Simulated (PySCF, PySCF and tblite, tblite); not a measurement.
# PhCH2CHFCH3 (C₉H₁₁F): conformers and averaged spectra

Which conformers does PhCH2CHFCH3 (C₉H₁₁F) (`C[C@H](F)Cc1ccccc1`) populate, and what do their averaged NMR parameters look like?

Programs: PySCF 2.14.0 with density-fitted response routines of our own, and tblite 0.8.0. All values are computed, except where a source is named. Atoms count from 0 throughout.

## Step 1: The starting structure

21 atoms, charge 0, multiplicity 1; geometry from: MMFF94s geometry.

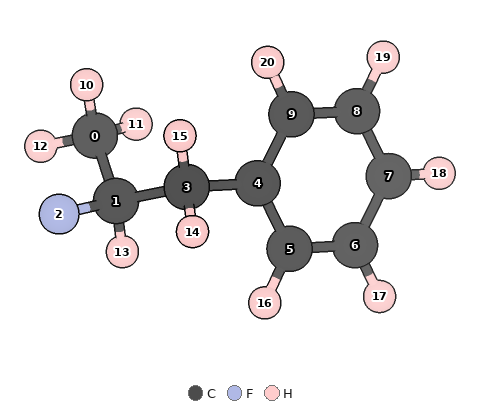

The starting geometry (carbon dark grey, fluorine light blue, hydrogen pink), atoms numbered.

## Step 2: GFN2-xTB relaxation, conformer 1

The job: settings as JSON, then the geometry in Å.

```
{"job": {"xc": "GFN2-xTB", "basis": "xTB", "kind": "relax"}, "charge": 0, "multiplicity": 1}
C     -2.470000     0.333400    -0.712500
C     -1.946000    -0.972900    -0.179400
F     -2.994200    -1.688300     0.323200
C     -0.936000    -0.796100     0.960000
C      0.381600    -0.217400     0.538800
C      1.309000    -1.000000    -0.166600
C      2.529100    -0.448800    -0.584300
C      2.829500     0.886800    -0.302500
C      1.910300     1.666300     0.386300
C      0.686200     1.123000     0.807500
H     -2.938400     0.927000     0.086100
H     -1.698600     0.928300    -1.186600
H     -3.267100     0.143700    -1.441400
H     -1.510000    -1.569800    -0.989100
H     -0.751400    -1.771800     1.435600
H     -1.382500    -0.195000     1.779700
H      1.102800    -2.040600    -0.378900
H      3.244400    -1.072800    -1.117400
H      3.769100     1.310500    -0.624500
H      2.141200     2.711300     0.606800
H     -0.017700     1.760300     1.346200
```

Command:

```console
> OMP_NUM_THREADS=1 python ens_run.py task.json out
```

The driver reads the study from task.json and runs its stages one after another.

Standard output:

```text
step      E/eV     max force
  0    -805.56589    1.021
  1    -805.62260    0.433
  2    -805.64066    0.238
  3    -805.65034    0.182
  4    -805.65399    0.134
  5    -805.65586    0.089
  6    -805.65710    0.078
  7    -805.65806    0.076
  8    -805.65870    0.064
  9    -805.65919    0.052
 10    -805.65960    0.055
 11    -805.65997    0.060
 12    -805.66034    0.049
 13    -805.66075    0.055
 14    -805.66115    0.047
 15    -805.66150    0.045
 16    -805.66186    0.047
 17    -805.66227    0.048
 18    -805.66271    0.046
 19    -805.66306    0.037
 20    -805.66306    0.037
 21    -805.66319    0.030
 22    -805.66342    0.026
 23    -805.66352    0.028
 24    -805.66368    0.037
 25    -805.66380    0.035
 26    -805.66391    0.024
 27    -805.66400    0.023
 28    -805.66408    0.026
 29    -805.66417    0.028
 30    -805.66427    0.030
 31    -805.66440    0.028
 32    -805.66453    0.032
 33    -805.66468    0.029
 34    -805.66486    0.036
 35    -805.66510    0.040
 36    -805.66538    0.039
 37    -805.66567    0.044
 38    -805.66598    0.044
 39    -805.66633    0.041
 40    -805.66671    0.048
 41    -805.66701    0.032
 42    -805.66718    0.022
 43    -805.66726    0.021
 44    -805.66731    0.017
 45    -805.66737    0.016
 46    -805.66742    0.014
 47    -805.66747    0.017
 48    -805.66750    0.017
 49    -805.66753    0.015
 50    -805.66755    0.011
 51    -805.66756    0.008
 52    -805.66757    0.007
 53    -805.66758    0.009
 54    -805.66759    0.011
 55    -805.66760    0.010
 56    -805.66760    0.007
 57    -805.66761    0.006
 58    -805.66762    0.007
 59    -805.66762    0.008
 60    -805.66763    0.007
 61    -805.66764    0.007
 62    -805.66764    0.007
 63    -805.66765    0.006
 64    -805.66765    0.006
 65    -805.66766    0.006
 66    -805.66767    0.007
 67    -805.66768    0.009
 68    -805.66769    0.011
 69    -805.66770    0.010
 70    -805.66771    0.008
 71    -805.66772    0.007
 72    -805.66773    0.008
 73    -805.66774    0.010
 74    -805.66775    0.007
 75    -805.66776    0.006
 76    -805.66776    0.005
 77    -805.66777    0.006
 78    -805.66777    0.006
 79    -805.66778    0.005
 80    -805.66778    0.004
 81    -805.66778    0.004
 82    -805.66779    0.004
```

Gain 0.102 eV; displacement 0.08 Å root mean square.

GFN2-xTB relaxation, conformer 2:

The job: settings as JSON, then the geometry in Å.

```
{"job": {"xc": "GFN2-xTB", "basis": "xTB", "kind": "relax"}, "charge": 0, "multiplicity": 1}
C      3.328900     0.149700    -0.195600
C      1.903600     0.032800     0.341600
F      1.922800    -0.991000     1.266800
C      0.902300    -0.293300    -0.762400
C     -0.530500    -0.131600    -0.295300
C     -1.101900    -1.024900     0.612700
C     -2.417300    -0.862100     1.032400
C     -3.179000     0.193000     0.547800
C     -2.626800     1.080500    -0.368400
C     -1.314200     0.925600    -0.786700
H      3.395600     0.968300    -0.919200
H      4.020600     0.336500     0.624100
H      3.627300    -0.776900    -0.669500
H      1.638100     0.946400     0.878200
H      1.035400    -1.327300    -1.089300
H      1.080400     0.342300    -1.612900
H     -0.506600    -1.845900     1.015400
H     -2.847800    -1.569200     1.750000
H     -4.214300     0.314500     0.877700
H     -3.225200     1.907000    -0.747800
H     -0.900300     1.642500    -1.500300
```

Standard output:

```text
step      E/eV     max force
  0    -805.57650    0.838
  1    -805.60378    0.301
  2    -805.61463    0.177
  3    -805.62001    0.163
  4    -805.62193    0.081
  5    -805.62302    0.066
  6    -805.62374    0.063
  7    -805.62433    0.046
  8    -805.62470    0.039
  9    -805.62470    0.039
 10    -805.62484    0.029
 11    -805.62513    0.031
 12    -805.62525    0.035
 13    -805.62561    0.043
 14    -805.62587    0.034
 15    -805.62617    0.033
 16    -805.62645    0.041
 17    -805.62675    0.037
 18    -805.62696    0.027
 19    -805.62708    0.024
 20    -805.62715    0.021
 21    -805.62722    0.019
 22    -805.62733    0.022
 23    -805.62747    0.031
 24    -805.62766    0.032
 25    -805.62786    0.035
 26    -805.62803    0.031
 27    -805.62819    0.028
 28    -805.62836    0.028
 29    -805.62854    0.027
 30    -805.62876    0.034
 31    -805.62902    0.034
 32    -805.62929    0.042
 33    -805.62954    0.037
 34    -805.62975    0.034
 35    -805.62993    0.026
 36    -805.63008    0.028
 37    -805.63018    0.022
 38    -805.63023    0.012
 39    -805.63026    0.011
 40    -805.63028    0.013
 41    -805.63032    0.015
 42    -805.63035    0.014
 43    -805.63039    0.014
 44    -805.63044    0.014
 45    -805.63049    0.018
 46    -805.63055    0.020
 47    -805.63063    0.022
 48    -805.63073    0.024
 49    -805.63086    0.031
 50    -805.63105    0.032
 51    -805.63125    0.031
 52    -805.63145    0.030
 53    -805.63165    0.034
 54    -805.63193    0.040
 55    -805.63233    0.053
 56    -805.63273    0.058
 57    -805.63308    0.049
 58    -805.63340    0.033
 59    -805.63366    0.037
 60    -805.63394    0.031
 61    -805.63420    0.040
 62    -805.63438    0.035
 63    -805.63459    0.032
 64    -805.63476    0.026
 65    -805.63491    0.031
 66    -805.63504    0.032
 67    -805.63517    0.030
 68    -805.63545    0.025
 69    -805.63561    0.029
 70    -805.63587    0.034
 71    -805.63597    0.025
 72    -805.63607    0.021
 73    -805.63614    0.021
 74    -805.63621    0.027
 75    -805.63625    0.015
 76    -805.63628    0.013
 77    -805.63630    0.010
 78    -805.63632    0.014
 79    -805.63635    0.014
 80    -805.63636    0.011
 81    -805.63638    0.010
 82    -805.63640    0.010
 83    -805.63643    0.013
 84    -805.63645    0.013
 85    -805.63648    0.012
 86    -805.63651    0.012
 87    -805.63654    0.012
 88    -805.63656    0.012
 89    -805.63659    0.011
 90    -805.63663    0.013
 91    -805.63666    0.012
 92    -805.63668    0.011
 93    -805.63670    0.012
 94    -805.63672    0.012
 95    -805.63674    0.012
 96    -805.63677    0.013
 97    -805.63680    0.020
 98    -805.63685    0.021
 99    -805.63689    0.016
100    -805.63693    0.014
101    -805.63696    0.012
102    -805.63698    0.016
103    -805.63700    0.013
104    -805.63702    0.009
105    -805.63703    0.008
106    -805.63704    0.006
107    -805.63705    0.005
108    -805.63705    0.004
```

Relaxing gained 0.061 eV and moved the atoms by 0.24 Å on average (rms).

## Step 3: GFN2-xTB relaxation, conformer 3

The job: settings as JSON, then the geometry in Å.

```
{"job": {"xc": "GFN2-xTB", "basis": "xTB", "kind": "relax"}, "charge": 0, "multiplicity": 1}
C     -2.089400    -0.926800     1.058300
C     -2.096800    -0.700100    -0.453400
F     -1.651000    -1.850600    -1.045000
C     -1.237100     0.486000    -0.916900
C      0.204200     0.446300    -0.448900
C      1.073700    -0.544100    -0.926300
C      2.411000    -0.567100    -0.510300
C      2.890000     0.400000     0.383400
C      2.031200     1.385300     0.848800
C      0.689500     1.415300     0.436300
H     -2.788700    -1.739200     1.311300
H     -1.114800    -1.228900     1.424900
H     -2.420000    -0.021400     1.602500
H     -3.116700    -0.545000    -0.786900
H     -1.709800     1.418600    -0.566600
H     -1.243000     0.515200    -1.993000
H      0.724400    -1.302900    -1.611000
H      3.075600    -1.351900    -0.873200
H      3.920100     0.376800     0.709400
H      2.400800     2.144500     1.543600
H      0.037800     2.207100     0.812700
```

Standard output:

```text
step      E/eV     max force
  0    -805.53938    0.950
  1    -805.59080    0.412
  2    -805.60612    0.241
  3    -805.61391    0.146
  4    -805.61684    0.114
  5    -805.61833    0.078
  6    -805.61928    0.080
  7    -805.62043    0.087
  8    -805.62135    0.079
  9    -805.62203    0.062
 10    -805.62253    0.061
 11    -805.62306    0.059
 12    -805.62365    0.066
 13    -805.62432    0.081
 14    -805.62505    0.074
 15    -805.62583    0.061
 16    -805.62664    0.063
 17    -805.62739    0.067
 18    -805.62801    0.048
 19    -805.62846    0.052
 20    -805.62879    0.047
 21    -805.62909    0.049
 22    -805.62944    0.047
 23    -805.62986    0.066
 24    -805.63029    0.066
 25    -805.63067    0.047
 26    -805.63096    0.040
 27    -805.63096    0.040
 28    -805.63110    0.034
 29    -805.63147    0.029
 30    -805.63160    0.030
 31    -805.63192    0.029
 32    -805.63207    0.026
 33    -805.63222    0.029
 34    -805.63239    0.034
 35    -805.63264    0.038
 36    -805.63293    0.038
 37    -805.63319    0.044
 38    -805.63340    0.042
 39    -805.63363    0.038
 40    -805.63388    0.036
 41    -805.63410    0.033
 42    -805.63427    0.031
 43    -805.63443    0.036
 44    -805.63463    0.031
 45    -805.63481    0.034
 46    -805.63495    0.026
 47    -805.63507    0.027
 48    -805.63521    0.033
 49    -805.63539    0.031
 50    -805.63559    0.030
 51    -805.63580    0.035
 52    -805.63603    0.036
 53    -805.63627    0.033
 54    -805.63650    0.035
 55    -805.63669    0.029
 56    -805.63686    0.029
 57    -805.63703    0.028
 58    -805.63719    0.029
 59    -805.63733    0.025
 60    -805.63743    0.020
 61    -805.63753    0.027
 62    -805.63763    0.024
 63    -805.63772    0.019
 64    -805.63779    0.016
 65    -805.63785    0.022
 66    -805.63791    0.022
 67    -805.63797    0.014
 68    -805.63801    0.013
 69    -805.63803    0.012
 70    -805.63806    0.015
 71    -805.63808    0.013
 72    -805.63810    0.011
 73    -805.63812    0.008
 74    -805.63813    0.010
 75    -805.63814    0.011
 76    -805.63816    0.011
 77    -805.63818    0.012
 78    -805.63820    0.013
 79    -805.63825    0.020
 80    -805.63830    0.023
 81    -805.63837    0.017
 82    -805.63842    0.018
 83    -805.63849    0.016
 84    -805.63857    0.028
 85    -805.63867    0.030
 86    -805.63874    0.018
 87    -805.63878    0.012
 88    -805.63881    0.012
 89    -805.63884    0.016
 90    -805.63888    0.017
 91    -805.63892    0.017
 92    -805.63895    0.016
 93    -805.63898    0.013
 94    -805.63901    0.013
 95    -805.63905    0.017
 96    -805.63909    0.018
 97    -805.63912    0.014
 98    -805.63914    0.013
 99    -805.63916    0.011
100    -805.63917    0.009
101    -805.63919    0.010
102    -805.63920    0.008
103    -805.63922    0.008
104    -805.63923    0.008
105    -805.63924    0.007
106    -805.63925    0.006
107    -805.63926    0.008
108    -805.63928    0.011
109    -805.63930    0.013
110    -805.63932    0.011
111    -805.63934    0.010
112    -805.63937    0.011
113    -805.63939    0.013
114    -805.63941    0.014
115    -805.63944    0.012
116    -805.63947    0.014
117    -805.63950    0.012
118    -805.63953    0.011
119    -805.63954    0.008
120    -805.63956    0.007
121    -805.63957    0.008
122    -805.63958    0.009
123    -805.63959    0.010
124    -805.63960    0.009
125    -805.63961    0.006
126    -805.63962    0.008
127    -805.63963    0.008
128    -805.63964    0.007
129    -805.63965    0.007
130    -805.63966    0.007
131    -805.63967    0.007
132    -805.63968    0.009
133    -805.63970    0.011
134    -805.63972    0.012
135    -805.63975    0.011
136    -805.63977    0.009
137    -805.63979    0.009
138    -805.63980    0.009
139    -805.63982    0.009
140    -805.63984    0.010
141    -805.63986    0.010
142    -805.63988    0.009
143    -805.63990    0.009
144    -805.63992    0.009
145    -805.63995    0.012
146    -805.63997    0.012
147    -805.63999    0.011
148    -805.64002    0.010
149    -805.64003    0.006
150    -805.64004    0.006
151    -805.64005    0.004
152    -805.64005    0.004
```

Relaxing gained 0.101 eV and moved the atoms by 0.17 Å on average (rms).

## Step 4: DFT optimisation, start 1: PBE0-D3(BJ)/def2-SVP

The job: settings as JSON, then the geometry in Å.

```
{"job": {"kind": "geom", "xc": "PBE0", "basis": "def2-SVP", "d3": "d3bj", "grid": 1, "maxiter": 40}, "charge": 0, "multiplicity": 1}
C     -2.391547     0.371121    -0.696696
C     -1.911359    -0.965942    -0.159368
F     -3.009640    -1.690149     0.279298
C     -0.931116    -0.826535     1.009928
C      0.368165    -0.225900     0.555467
C      1.291416    -0.997855    -0.139970
C      2.478615    -0.446045    -0.586114
C      2.759843     0.887533    -0.341559
C      1.848666     1.663787     0.352996
C      0.660370     1.110030     0.796809
H     -2.885116     0.933433     0.092606
H     -1.543527     0.939994    -1.066931
H     -3.099693     0.215411    -1.506840
H     -1.464005    -1.568235    -0.961212
H     -0.759911    -1.821917     1.426676
H     -1.391509    -0.206786     1.781593
H      1.079584    -2.040880    -0.328005
H      3.187603    -1.058072    -1.124141
H      3.686946     1.318938    -0.688508
H      2.063467     2.703762     0.550818
H     -0.046172     1.721250     1.340102
```

Standard output:

```text
step      E/eV     max force
  0    -12207.20142   0.8040
  1    -12207.25600   0.1771
  2    -12207.25568   0.0795
  3    -12207.25758   0.0572
  4    -12207.25744   0.1071
  5    -12207.25793   0.0112
```

It took 1.7 min on 1 thread of Arm Neoverse V2, shared host; peak memory 0.86 GiB.

The energy fell by 0.057 eV, and the atoms moved 0.04 Å (root mean square).

## Step 5: DFT optimisation, start 2: PBE0-D3(BJ)/def2-SVP

The job: settings as JSON, then the geometry in Å.

```
{"job": {"kind": "geom", "xc": "PBE0", "basis": "def2-SVP", "d3": "d3bj", "grid": 1, "maxiter": 40}, "charge": 0, "multiplicity": 1}
C      3.308004     0.174935    -0.219380
C      1.868578     0.189597     0.272255
F      1.796990    -0.552000     1.439695
C      0.889775    -0.403916    -0.747402
C     -0.534643    -0.211078    -0.306175
C     -1.164388    -1.159282     0.488636
C     -2.462209    -0.960004     0.925104
C     -3.145852     0.190566     0.571716
C     -2.524034     1.142998    -0.217539
C     -1.225539     0.943745    -0.650866
H      3.412278     0.827794    -1.080911
H      3.971689     0.520772     0.569415
H      3.597310    -0.835401    -0.499003
H      1.559875     1.205726     0.552754
H      1.111887    -1.467309    -0.855611
H      1.058534     0.090414    -1.705171
H     -0.631410    -2.055047     0.771473
H     -2.940765    -1.705045     1.543706
H     -4.159832     0.345450     0.910199
H     -3.051458     2.043831    -0.495935
H     -0.743710     1.690197    -1.267432
```

Standard output:

```text
step      E/eV     max force
  0    -12207.18450   0.9392
  1    -12207.24986   0.2271
  2    -12207.25269   0.0648
  3    -12207.25340   0.0708
  4    -12207.25407   0.0374
  5    -12207.25374   0.1354
  6    -12207.25458   0.0211
```

Run time: 2 min. Hardware: 1 thread of Arm Neoverse V2, shared host; peak memory 0.85 GiB.

Relaxing gained 0.070 eV and moved the atoms by 0.16 Å on average (rms).

## Step 6: DFT optimisation, start 3: PBE0-D3(BJ)/def2-SVP

The job: settings as JSON, then the geometry in Å.

```
{"job": {"kind": "geom", "xc": "PBE0", "basis": "def2-SVP", "d3": "d3bj", "grid": 1, "maxiter": 40}, "charge": 0, "multiplicity": 1}
C     -2.001942    -0.779705     1.108400
C     -2.068860    -0.689276    -0.407004
F     -1.631983    -1.889266    -0.943466
C     -1.229054     0.455094    -0.991643
C      0.194901     0.430613    -0.507764
C      1.095961    -0.488930    -1.030493
C      2.398956    -0.536156    -0.568520
C      2.819673     0.339678     0.417904
C      1.930101     1.262207     0.940897
C      0.625209     1.304867     0.482071
H     -2.598041    -1.620038     1.455672
H     -0.972641    -0.924618     1.427167
H     -2.386902     0.135211     1.548899
H     -3.110436    -0.588266    -0.743634
H     -1.706896     1.395647    -0.713631
H     -1.250106     0.363022    -2.080163
H      0.769579    -1.176061    -1.796807
H      3.088709    -1.258049    -0.980768
H      3.837680     0.304268     0.777086
H      2.252172     1.949594     1.709715
H     -0.064999     2.027107     0.895610
```

Standard output:

```text
step      E/eV     max force
  0    -12207.21411   0.8128
  1    -12207.27120   0.1564
  2    -12207.27278   0.0615
  3    -12207.27356   0.0505
  4    -12207.27370   0.0230
```

Wall time 90 s (1 thread of Arm Neoverse V2, shared host); peak memory 0.86 GiB.

Relaxing gained 0.060 eV and moved the atoms by 0.10 Å on average (rms).

## Step 7: Shieldings, conformer 1: wB97X-D/pcSseg-1 in chloroform

The job: settings as JSON, then the geometry in Å.

```
{"job": {"xc": "wB97X-D", "basis": "pcSseg-1", "solvent": "chloroform", "kind": "nmr", "pop": true}, "charge": 0, "multiplicity": 1}
C     -2.415326     0.362998    -0.705405
C     -1.944795    -0.958552    -0.148583
F     -3.039643    -1.653539     0.335176
C     -0.933756    -0.839036     0.987428
C      0.373218    -0.235352     0.555377
C      1.315607    -1.004405    -0.138997
C      2.511935    -0.444497    -0.581423
C      2.788730     0.899764    -0.335128
C      1.861571     1.676263     0.357456
C      0.665047     1.111855     0.796569
H     -2.876093     0.969690     0.089132
H     -1.573893     0.926831    -1.132107
H     -3.163397     0.199036    -1.493620
H     -1.504616    -1.570338    -0.957689
H     -0.772836    -1.852098     1.388455
H     -1.389315    -0.241590     1.793175
H      1.110339    -2.062190    -0.328559
H      3.235631    -1.063186    -1.117753
H      3.728025     1.339695    -0.678396
H      2.071703     2.729277     0.560325
H     -0.057056     1.726315     1.341516
```

Standard output:

```text
coarse grid: 17680 points
cycle   1  E = -449.1009460551  dE =  1.779e+00  |g| = 5.446e-01  |ddm| = 4.190e+00
cycle   2  E = -449.1153393711  dE = -1.439e-02  |g| = 5.674e-01  |ddm| = 8.529e-01
cycle   3  E = -449.1616440307  dE = -4.630e-02  |g| = 5.324e-02  |ddm| = 3.571e-01
cycle   4  E = -449.1621840480  dE = -5.400e-04  |g| = 2.445e-02  |ddm| = 7.356e-02
cycle   5  E = -449.1623259934  dE = -1.419e-04  |g| = 3.680e-03  |ddm| = 3.109e-02
cycle   6  E = -449.1623294449  dE = -3.451e-06  |g| = 1.427e-03  |ddm| = 4.953e-03
final grid: 171568 points
cycle   7  E = -449.2341081855  dE = -2.625e-04  |g| = 7.127e-03  |ddm| = 6.081e-02
cycle   8  E = -449.2341105309  dE = -2.345e-06  |g| = 7.267e-03  |ddm| = 1.348e-02
cycle   9  E = -449.2341179238  dE = -7.393e-06  |g| = 6.613e-04  |ddm| = 4.829e-03
cycle  10  E = -449.2341180396  dE = -1.158e-07  |g| = 2.854e-04  |ddm| = 1.703e-03
cycle  11  E = -449.2341180602  dE = -2.066e-08  |g| = 4.299e-05  |ddm| = 3.252e-04
cycle  12  E = -449.2341180612  dE = -9.702e-10  |g| = 1.762e-05  |ddm| = 1.405e-04
converged SCF energy = -449.2341180612

GIAO shielding tensors (ppm)
atom      isotropic    diamagn.    paramagn.     s11        s22        s33       span
  0 C      164.089     249.269     -85.180    153.686    156.525    182.055     28.369
  1 C       91.730     248.789    -157.059     55.949     68.248    150.992     95.043
  2 F      377.108     471.894     -94.786    352.129    378.762    400.432     48.303
  3 C      139.327     246.323    -106.996    124.128    134.919    158.934     34.806
  4 C       39.865     262.786    -222.921    -66.507      9.808    176.294    242.801
  5 C       48.168     252.416    -204.248    -60.949     38.507    166.945    227.894
  6 C       48.903     254.496    -205.593    -64.655     35.363    176.003    240.657
  7 C       50.821     254.872    -204.051    -61.329     35.739    178.054    239.383
  8 C       48.849     254.486    -205.636    -64.825     35.590    175.783    240.609
  9 C       46.877     252.657    -205.780    -62.520     41.221    161.930    224.450
 10 H       30.253      29.997       0.256     26.839     28.605     35.316      8.477
 11 H       30.478      32.046      -1.568     24.865     32.138     34.431      9.566
 12 H       29.923      27.822       2.101     25.733     27.206     36.830     11.097
 13 H       26.843      32.006      -5.163     23.686     27.508     29.336      5.650
 14 H       28.144      30.713      -2.569     24.302     27.789     32.340      8.038
 15 H       28.837      31.644      -2.807     25.631     28.636     32.243      6.612
 16 H       23.840      32.871      -9.031     19.929     22.639     28.952      9.023
 17 H       23.747      29.611      -5.864     20.298     24.288     26.655      6.356
 18 H       23.839      28.777      -4.938     20.524     24.716     26.277      5.753
 19 H       23.772      29.830      -6.058     20.343     24.219     26.753      6.410
 20 H       23.905      33.407      -9.501     20.404     22.574     28.738      8.334
```

Wall time 49 s (1 thread of Arm Neoverse V2, shared host); peak memory 1.3 GiB.

In short: HOMO -8.93 eV, LUMO 1.39 eV; dipole 2.03 D.

[end of part 1 of 4]
